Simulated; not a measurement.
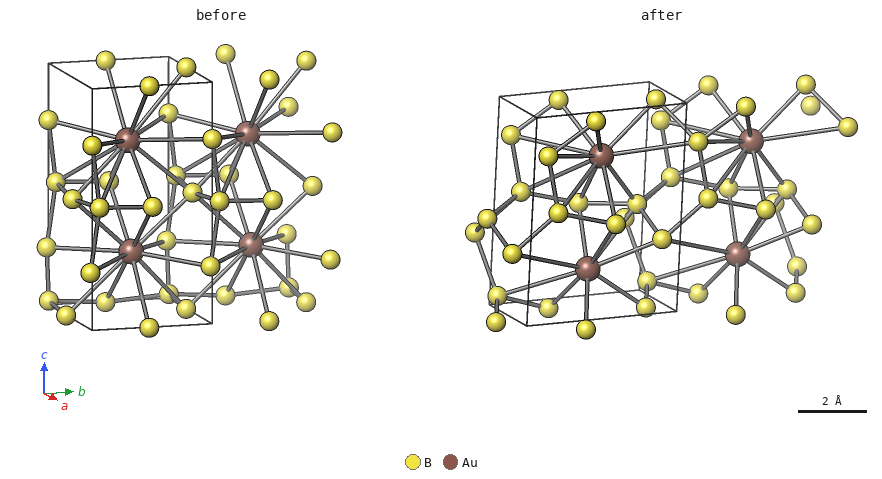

The structure of solid B$_{4}$Au (a generated structure, set up in P1) (coarse preliminary run) before (left) and after (right) a relaxation, at one scale.

A ball-and-stick model of the cell of the calculation, repeated 1 × 2 × 1 with one cell outlined, seen slightly off an axis.

These are results of DFT PBE, scalar-relativistic, plane waves, PAW, not measurements. Set-up: plane-wave cutoff 420 eV; k-point mesh 6 × 6 × 4; occupations gaussian; smearing width 0.2 eV; no spin polarisation; cell and atoms relaxed; force threshold 0.025 eV/Å; at most 60 steps.

Describe what moved and what it gained.

Answer. The run was cut off at its time limit before the relaxation converged, so the last structure is only a point on the way. The energy falls by 828 meV per atom in 8 geometry steps. Largest force component: 2.7 eV/Å at the start, 0.89 eV/Å at the end. Pressure: −1.86 GPa at the start and 0.68 GPa at the end. The largest move relative to the cell is that of a B atom, 0.91 Å roughly along [−3 −3 −1]. By element the largest moves are B 0.91 Å, Au 0.45 Å. The drawn cell changes as follows: a 3.703 → 3.223 Å (−13.0 %), b 3.789 → 4.730 Å (+24.8 %), c 7.290 → 6.280 Å (−13.9 %), α 91.6° → 86.6°, β 89.9° → 88.8°, γ 90.7° → 91.1°; the volume changes by −6.6 %. Near-neighbour distances that change, for instance: Au–B 2.414 → 3.838 Å, B–B 1.977 → 3.115 Å, B–B 2.678 → 1.721 Å, B–B 2.653 → 1.737 Å. Near contacts open: Au–B (2.57 → 3.39 Å), B–B (1.98 → 3.11 Å). Among the angles between lasting bonds that change: B–B–Au 91.6° → 160.2°, B–B–B 169.8° → 111.4°, B–B–Au 94.9° → 149.9°. The space group stays P1 (No. 1). The run took 5.5 min on 1 thread of Arm Neoverse V2 (shared host), peak memory 0.49 GiB.
